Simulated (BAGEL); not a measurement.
# BH2Br (SMILES BBr): RI-MP2/def2-TZVP (density fitting with qzvpp-jkfit)

What is the energy change on altering one bond length of BH2Br at RI-MP2/def2-TZVP (density fitting with qzvpp-jkfit)? 

The results are computed with BAGEL 1.2.2.

3 further runs of the same task are left out: 3 set aside as unsound or not needed.

### Step 1. The molecule

BH2Br has 4 atoms, charge 0, and is taken as a singlet. As SMILES, `BBr`. Geometry: relaxed at PBE0-D4/def2-TZVP.

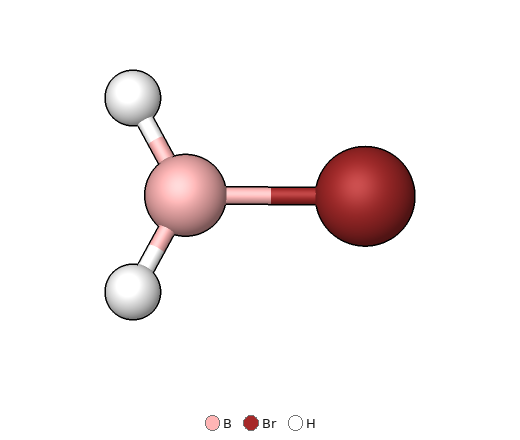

Viewed from a chosen angle; boron pink, bromine red, hydrogen white.

### Step 2. The energy at RI-MP2/def2-TZVP (density fitting with qzvpp-jkfit)

File calc.json:

```json
{ "bagel" : [

{
  "title" : "molecule",
  "basis" : "def2-tzvp.json",
  "df_basis" : "qzvpp-jkfit",
  "angstrom" : true,
  "geometry" : [
    { "atom" : "B", "xyz" : [      -0.153900,       0.025000,      -0.096900 ] },
    { "atom" : "Br", "xyz" : [       1.470100,      -0.363400,       0.790800 ] },
    { "atom" : "H", "xyz" : [      -1.111200,      -0.617300,       0.191700 ] },
    { "atom" : "H", "xyz" : [      -0.149500,       0.895400,      -0.905900 ] }
  ]
},

{ "title" : "hf" },

{ "title" : "mp2", "ncore" : 10 }

]}
```

The basis set def2-TZVP is read from a file made from the Basis Set Exchange's data (not shown).

Started as:

```bash
$ BAGEL_NUM_THREADS=1 BAGEL calc.json > calc.out
```

What it wrote:

```text
* using 1 threads per process

  ===============================================================
  ===============================================================

  *** Geometry ***

  { "atom" : "B", "xyz" : [     -0.290829,      0.047243,     -0.183114 ] },
  { "atom" : "Br", "xyz" : [      2.778086,     -0.686726,      1.494395 ] },
  { "atom" : "H", "xyz" : [     -2.099864,     -1.166528,      0.362260 ] },
  { "atom" : "H", "xyz" : [     -0.282514,      1.692061,     -1.711903 ] },

  Number of auxiliary basis functions:      377

  Since a DF basis is specified, we compute 2- and 3-index integrals:
    o Being stored without compression. Storage requirement is 0.025 GB

  Number of basis functions:       91
  Number of electrons      :       42

    * METHOD: MOLECULE                             0.17

  *** RHF ***

  === Nuclear Repulsion ===
    67.5893265299

      * DIIS with orbital gradients will be used.

  === RHF iteration (def2-tzvp.json) ===
      0      -2598.25579020          0.00885456           0.04
      1      -2598.28426689          0.00325741           0.04
      2      -2598.28772546          0.00126271           0.04
      3      -2598.28835555          0.00016499           0.04
      4      -2598.28837212          0.00006530           0.04
      5      -2598.28837582          0.00002202           0.04
      6      -2598.28837629          0.00000669           0.04
      7      -2598.28837633          0.00000188           0.04
      8      -2598.28837633          0.00000052           0.04
      9      -2598.28837633          0.00000017           0.04
     10      -2598.28837633          0.00000005           0.04
     11      -2598.28837633          0.00000001           0.04
     12      -2598.28837633          0.00000000           0.04
    * SCF iteration converged.

    * Permanent dipole moment:
           (    0.332357,    -0.079453,     0.181781) a.u.

    * METHOD: HF                                   0.76

  *** RHF ***

  === Nuclear Repulsion ===
    67.5893265299

      * DIIS with orbital gradients will be used.

  === RHF iteration (def2-tzvp.json) ===
      0      -2598.28837633          0.00000000           0.04
    * SCF iteration converged.

    * Permanent dipole moment:
           (    0.332358,    -0.079453,     0.181781) a.u.

  === DF-MP2 calculation ===

    * freezing 10 orbitals
    * 3-index integral transformation done
    * assembly done

      MP2 correlation energy:   -0.3751261457      0.03

      MP2 total energy:       -2598.6635024778

    * METHOD: MP2                                  0.12

  ===============================================================
```

Wall time 1.2 s (1 thread of Arm Neoverse V1, shared host); peak memory 0.1 GiB.

### Step 3. The distorted shape at the same level

File calc.json:

```json
{ "bagel" : [

{
  "title" : "molecule",
  "basis" : "def2-tzvp.json",
  "df_basis" : "qzvpp-jkfit",
  "angstrom" : "true",
  "geometry" : [
    { "atom" : "B", "xyz" : [      -0.965863,       0.219191,      -0.540730 ] },
    { "atom" : "Br", "xyz" : [       1.470100,      -0.363400,       0.790800 ] },
    { "atom" : "H", "xyz" : [      -1.923163,      -0.423109,      -0.252130 ] },
    { "atom" : "H", "xyz" : [      -0.961463,       1.089591,      -1.349730 ] }
  ]
},

{
  "title" : "hf",
  "charge" : 0
},

{
  "title" : "mp2",
  "charge" : 0,
  "ncore" : 10
}

]}
```

The basis set def2-TZVP is read from a file made from the Basis Set Exchange's data (not shown).

Started as:

```bash
$ BAGEL_NUM_THREADS=1 BAGEL calc.json > calc.out
```

What it wrote:

```text
* using 1 threads per process

  ===============================================================
  ===============================================================

  *** Geometry ***

  { "atom" : "B", "xyz" : [     -1.825217,      0.414211,     -1.021832 ] },
  { "atom" : "Br", "xyz" : [      2.778086,     -0.686726,      1.494395 ] },
  { "atom" : "H", "xyz" : [     -3.634251,     -0.799560,     -0.476457 ] },
  { "atom" : "H", "xyz" : [     -1.816902,      2.059029,     -2.550620 ] },

  Number of auxiliary basis functions:      377

  Since a DF basis is specified, we compute 2- and 3-index integrals:
    o Being stored without compression. Storage requirement is 0.025 GB

  Number of basis functions:       91
  Number of electrons      :       42

    * METHOD: MOLECULE                             0.16

  *** RHF ***

  === Nuclear Repulsion ===
    47.7848621605

      * DIIS with orbital gradients will be used.

  === RHF iteration (def2-tzvp.json) ===
      0      -2598.09126367          0.01245215           0.04
      1      -2598.16320797          0.00683126           0.04
      2      -2598.18614815          0.00177383           0.04
      3      -2598.18796030          0.00040716           0.04
      4      -2598.18810590          0.00014479           0.04
      5      -2598.18813514          0.00005225           0.04
      6      -2598.18813990          0.00001861           0.04
      7      -2598.18814037          0.00000576           0.04
      8      -2598.18814042          0.00000121           0.04
      9      -2598.18814042          0.00000044           0.04
     10      -2598.18814042          0.00000010           0.04
     11      -2598.18814042          0.00000003           0.04
     12      -2598.18814042          0.00000001           0.04
     13      -2598.18814042          0.00000000           0.04
    * SCF iteration converged.

    * Permanent dipole moment:
           (    1.870994,    -0.447440,     1.022777) a.u.

    * METHOD: HF                                   0.80

  *** RHF ***

  === Nuclear Repulsion ===
    47.7848621605

      * DIIS with orbital gradients will be used.

  === RHF iteration (def2-tzvp.json) ===
      0      -2598.18814042          0.00000000           0.04
    * SCF iteration converged.

    * Permanent dipole moment:
           (    1.870994,    -0.447439,     1.022777) a.u.

  === DF-MP2 calculation ===

    * freezing 10 orbitals
    * 3-index integral transformation done
    * assembly done

      MP2 correlation energy:   -0.3682943211      0.03

      MP2 total energy:       -2598.5564347403

    * METHOD: MP2                                  0.12

  ===============================================================
```

It took 1.2 s on 1 thread of Arm Neoverse V1, shared host; peak memory 0.1 GiB.

### Step 4. Results

Level: RI-MP2/def2-TZVP (density fitting with qzvpp-jkfit), 10 core orbitals frozen.

| quantity | value |
| --- | --- |
| first shape: total energy | -2598.66350 Eh |
| first shape: correlation energy (10 core orbitals frozen) | -375.1 mEh |
| distorted shape: total energy | -2598.55643 Eh |
| distorted shape: correlation energy (10 core orbitals frozen) | -368.3 mEh |
| energy change with the B1–Br2 bond stretched from 1.891 to 2.837 Å | 2.913 eV |

**Reading.** With the B1–Br2 bond stretched from 1.891 to 2.837 Å the energy rises by 2.91 eV (67 kcal/mol). The first shape isn't relaxed at this level, so the change isn't measured from a minimum.
